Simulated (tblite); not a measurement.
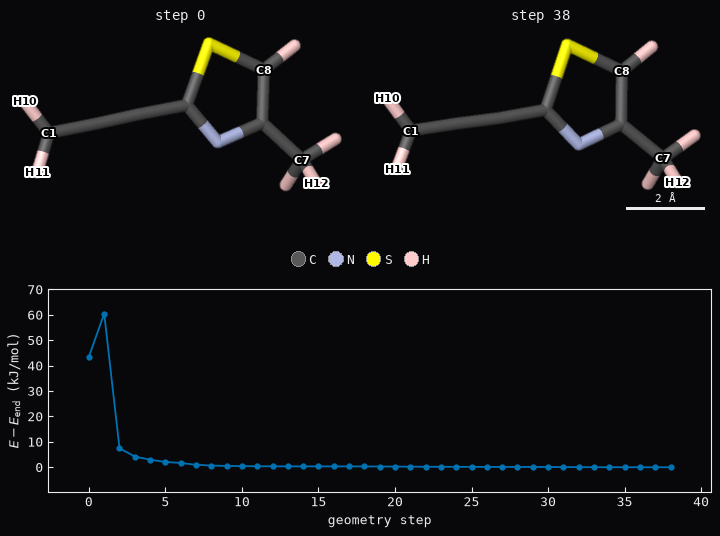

First and last geometry of a relaxation of C₇H₆NS (multiplicity 2), with the history of the run. A stick model, seen at a tilt.

The calculation used GFN2-xTB geometry optimisation, gas phase in tblite 0.8.0. 

### Read the history and describe the run.

It converged. The energy falls by 43.5 kJ/mol in 38 geometry steps. A C atom moves most after the best rigid fit: 0.13 Å. By element the largest moves are C 0.13 Å, H 0.11 Å, N 0.07 Å, S 0.06 Å. Some distances before and after: C–C 1.428 → 1.327 Å, C–S 1.727 → 1.806 Å, C–C 1.434 → 1.356 Å, C–C 1.189 → 1.240 Å. Bond angles that change, for instance: C–C–N 122.4° → 127.4°, N–C–S 115.5° → 112.6°, H–C–H 120.8° → 118.0°.

```tsv
step	E − E(0), kJ/mol
0	0.00
1	17.00
2	-36.05
3	-39.31
4	-40.54
5	-41.45
6	-41.81
7	-42.56
8	-42.85
9	-43.00
10	-43.08
11	-43.13
13	-43.17
14	-43.18
16	-43.19
17	-43.19
19	-43.23
20	-43.26
22	-43.32
23	-43.34
25	-43.37
26	-43.38
28	-43.40
29	-43.41
31	-43.45
32	-43.48
34	-43.51
35	-43.51
37	-43.52
38	-43.52
```

Timing: the GFN2-xTB geometry optimisation behind this (15 atoms in its input) needed 0.45 s (wall time) on one thread of Intel Xeon Platinum 8259CL, with a peak memory of 0.18 GiB. The host was shared, so the time is rough.
